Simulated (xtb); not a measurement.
# Run report: C$_{2}$H$_{5}$SeSi$_{2}$ (charge −1), frequency calculation (part 1 of 2)

- system: C$_{2}$H$_{5}$SeSi$_{2}$, charge −1, SMILES C#C[SiH2][Se][SiH2-]
- method: GFN2-xTB (xtb 6.7.1)

The geometry was optimised with GFN2-xTB.

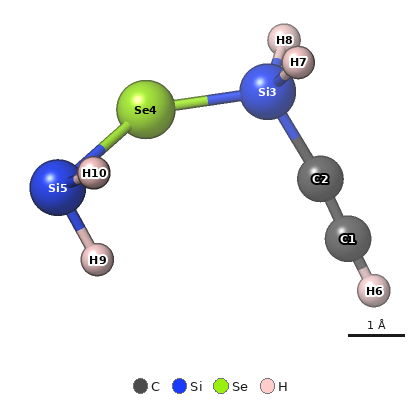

**Figure 1.** The structure (ball-and-stick view, seen at a tilt; atoms are numbered from 1 in the order of the input).

Input (input.xyz)
```
10

C     -1.603434     1.962611     0.958107
C     -1.189121     0.843903     1.098604
Si    -0.505709    -0.881178     1.118483
Se     0.196042    -1.553121    -0.861455
Si     1.829070    -0.793027    -2.581485
H     -1.973522     2.944910     0.863473
H      0.581374    -0.870761     2.105611
H     -1.588213    -1.756579     1.568711
H      1.323613     0.605270    -2.649933
H      2.929910    -0.502039    -1.620116
```

File input.inp
```
$symmetry
   desy=0.1
$end
```

Command:
```bash
xtb input.xyz -I input.inp --gfn2 --chrg -1 --hess | tee run.log
```

The program's output
```
* xtb version 6.7.1
   ID    Z sym.   atoms
    1    6 C      1, 2
    2   14 Si     3, 5
    3   34 Se     4
    4    1 H      6-10

           -------------------------------------------------
          |                Calculation Setup                |
           -------------------------------------------------

          program call               : xtb input.xyz -I input.inp --gfn2 --chrg -1 --hess
          coordinate file            : input.xyz
          omp threads                :                     1

           -------------------------------------------------
          |                 G F N 2 - x T B                 |
           -------------------------------------------------

      * Hamiltonian:
        H0-scaling (s, p, d)           1.850000    2.230000    2.230000
        zeta-weighting                 0.500000
      * Dispersion:
        s8                             2.700000
        a1                             0.520000
        a2                             5.000000
        s9                             5.000000
      * Repulsion:
        kExp                           1.500000    1.000000
        rExp                           1.000000
      * Coulomb:
        alpha                          2.000000
        third order                    shell-resolved
        anisotropic                    true
        a3                             3.000000
        a5                             4.000000
        cn-shift                       1.200000
        cn-exp                         4.000000
        max-rad                        5.000000

          ...................................................
          :                      SETUP                      :
          :.................................................:
          :  # basis functions                  43          :
          :  # atomic orbitals                  40          :
          :  # shells                           18          :
          :  # electrons                        28          :
          :  max. iterations                   250          :
          :  Hamiltonian                  GFN2-xTB          :
          :  restarted?                      false          :
          :  GBSA solvation                  false          :
          :  PC potential                    false          :
          :  electronic temp.          300.0000000     K    :
          :  accuracy                    1.0000000          :
          :  -> integral cutoff          0.2500000E+02      :
          :  -> integral neglect         0.1000000E-07      :
          :  -> SCF convergence          0.1000000E-05 Eh   :
          :  -> wf. convergence          0.1000000E-03 e    :
          :  Broyden damping             0.4000000          :
          :  net charge                         -1          :
          :  unpaired electrons                  0          :
          ...................................................

 iter      E             dE          RMSdq      gap      omega  full diag
   1    -13.6660437 -0.136660E+02  0.142E+01    2.74       0.0  T
   2    -13.7913566 -0.125313E+00  0.736E+00    2.23       1.0  T
   3    -13.7948352 -0.347855E-02  0.433E+00    2.44       1.0  T
   4    -13.7834916  0.113436E-01  0.367E+00    1.88       1.0  T
   5    -13.7958094 -0.123179E-01  0.180E+00    2.28       1.0  T
   6    -13.8068021 -0.109926E-01  0.113E+00    2.37       1.0  T
   7    -13.8111748 -0.437277E-02  0.818E-01    2.32       1.0  T
   8    -13.8117267 -0.551892E-03  0.436E-01    2.41       1.0  T
   9    -13.8119565 -0.229789E-03  0.110E-01    2.47       1.0  T
  10    -13.8119581 -0.161994E-05  0.784E-02    2.45       1.0  T
  11    -13.8119683 -0.101927E-04  0.245E-02    2.47       1.3  T
  12    -13.8119695 -0.121403E-05  0.919E-03    2.47       3.4  T
  13    -13.8119697 -0.124489E-06  0.300E-03    2.47      10.6  T
  14    -13.8119697 -0.311047E-09  0.262E-03    2.47      12.1  T
  15    -13.8119697 -0.148455E-07  0.700E-04    2.47      45.2  T
  16    -13.8119697 -0.811568E-09  0.134E-04    2.47     236.8  T

   *** convergence criteria satisfied after 16 iterations ***

         #    Occupation            Energy/Eh            Energy/eV
      -------------------------------------------------------------
         1        2.0000           -0.5844623             -15.9040
       ...           ...                  ...                  ...
         8        2.0000           -0.2890662              -7.8659
         9        2.0000           -0.2831025              -7.7036
        10        2.0000           -0.2526792              -6.8758
        11        2.0000           -0.2443996              -6.6505
        12        2.0000           -0.2111773              -5.7464
        13        2.0000           -0.2084986              -5.6735
        14        2.0000           -0.1639254              -4.4606 (HOMO)
        15                         -0.0731508              -1.9905 (LUMO)
        16                         -0.0687800              -1.8716
        17                         -0.0458135              -1.2466
        18                         -0.0227339              -0.6186
        19                         -0.0167523              -0.4559
       ...                                ...                  ...
        40                          1.5846552              43.1207
      -------------------------------------------------------------
                  HL-Gap            0.0907746 Eh            2.4701 eV
             Fermi-level           -0.1185381 Eh           -3.2256 eV

 SCC (total)                   0 d,  0 h,  0 min,  0.008 sec
 SCC setup                      ...        0 min,  0.000 sec (  0.815%)
 Dispersion                     ...        0 min,  0.000 sec (  0.456%)
 classical contributions        ...        0 min,  0.000 sec (  0.158%)
 integral evaluation            ...        0 min,  0.001 sec ( 14.183%)
 iterations                     ...        0 min,  0.005 sec ( 57.016%)
 molecular gradient             ...        0 min,  0.002 sec ( 26.419%)
 printout                       ...        0 min,  0.000 sec (  0.863%)

         :::::::::::::::::::::::::::::::::::::::::::::::::::::
         ::                     SUMMARY                     ::
         :::::::::::::::::::::::::::::::::::::::::::::::::::::
         :: total energy             -13.619972575739 Eh    ::
         :: gradient norm              0.000113090560 Eh/a0 ::
         :: HOMO-LUMO gap              2.470102634126 eV    ::
         ::.................................................::
         :: SCC energy               -13.811948190555 Eh    ::
         :: -> isotropic ES            0.124325436580 Eh    ::
         :: -> anisotropic ES         -0.013413324483 Eh    ::
         :: -> anisotropic XC         -0.007701327798 Eh    ::
         :: -> dispersion             -0.009303357193 Eh    ::
         :: repulsion energy           0.191975614815 Eh    ::
         :: add. restraining           0.000000000000 Eh    ::
         :: total charge              -1.000000000000 e     ::
         :::::::::::::::::::::::::::::::::::::::::::::::::::::

           -------------------------------------------------
          |                Numerical Hessian                |
           -------------------------------------------------
step length          :   0.00500
SCC accuracy         :   0.30000
Hessian scale factor :   1.00000
frozen atoms in %    :   0.00000    0
RMS gradient         :   0.00011
estimated CPU  time      0.01 min

writing file <hessian>.

 projected vibrational frequencies (cm⁻¹)
eigval :       -0.00     0.00     0.00     0.00     0.00     0.00
eigval :       16.63    32.90    82.12   120.01   183.25   192.20
eigval :      255.77   420.04   462.01   546.41   601.49   627.37
eigval :      641.87   658.60   666.85   723.03   789.50   938.82
eigval :     1986.26  2027.43  2169.41  2208.32  2221.01  3322.18
           -------------------------------------------------
          |                Property Printout                |
           -------------------------------------------------

    * Orbital Energies and Occupations

         #    Occupation            Energy/Eh            Energy/eV
      -------------------------------------------------------------
         1        2.0000           -0.5844624             -15.9040
         2        2.0000           -0.5214190             -14.1885
         3        2.0000           -0.4722121             -12.8495
         4        2.0000           -0.4625725             -12.5872
         5        2.0000           -0.3923327             -10.6759
         6        2.0000           -0.3040514              -8.2737
         7        2.0000           -0.2961525              -8.0587
         8        2.0000           -0.2890659              -7.8659
         9        2.0000           -0.2831022              -7.7036
        10        2.0000           -0.2526792              -6.8758
        11        2.0000           -0.2443998              -6.6505
        12        2.0000           -0.2111774              -5.7464
        13        2.0000           -0.2084987              -5.6735
        14        2.0000           -0.1639255              -4.4606 (HOMO)
        15                         -0.0731506              -1.9905 (LUMO)
        16                         -0.0687798              -1.8716
        17                         -0.0458134              -1.2466
        18                         -0.0227341              -0.6186
        19                         -0.0167521              -0.4558
        20                          0.0166270               0.4524
        21                          0.0285014               0.7756
        22                          0.0748934               2.0380
        23                          0.0864542               2.3525
        24                          0.1191724               3.2428
        25                          0.1266357               3.4459
       ...                                ...                  ...
        40                          1.5846553              43.1207
      -------------------------------------------------------------
                  HL-Gap            0.0907749 Eh            2.4701 eV
             Fermi-level           -0.1185380 Eh           -3.2256 eV

     #   Z          covCN         q      C6AA      α(0)
     1   6 C        1.910    -0.107    34.080     9.428
     2   6 C        1.861    -0.131    34.833     9.533
     3  14 Si       3.598     0.528    97.423    18.959
     4  34 Se       1.691    -1.040   273.610    28.828
     5  14 Si       2.630     0.321   183.273    29.725
     6   1 H        0.928     0.024     2.679     2.559
     7   1 H        0.917    -0.158     8.136     4.461
     8   1 H        0.918    -0.158     8.137     4.461
     9   1 H        0.910    -0.138     7.103     4.169
    10   1 H        0.910    -0.140     7.223     4.204
```

Time and hardware: the xtb run behind this (10 atoms in its input) took 0.41 s (wall time) on one thread of Intel Xeon Platinum 8488C (Sapphire Rapids). The host was shared, so the time is rough.
